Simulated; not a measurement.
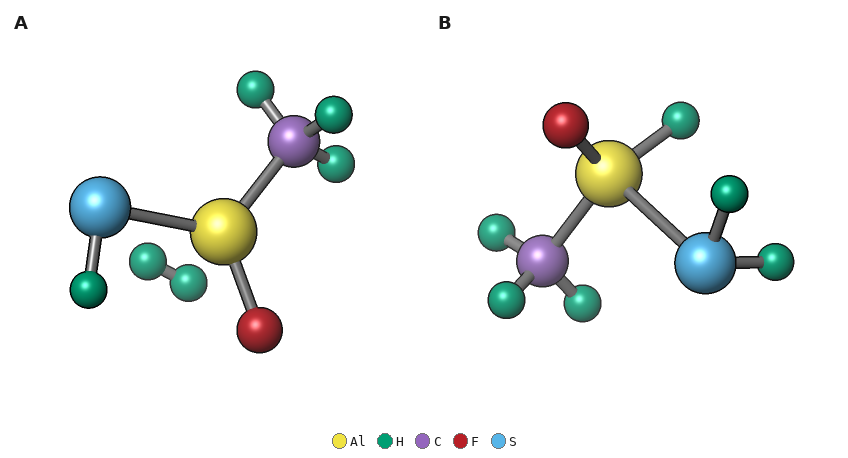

2 stationary structures of one formula. Geometries: PBE0-D4/def2-TZVP. Electronic energies: CCSD(T)/CBS (MP2 limit from def2-TZVPP and def2-QZVPP plus CCSD(T) − MP2), without zero-point energy. Each is one conformer, not always the lowest.

**Which structure is the most stable?**

A is lowest (a minimum); B lies 56.1 kJ/mol above it (a minimum).
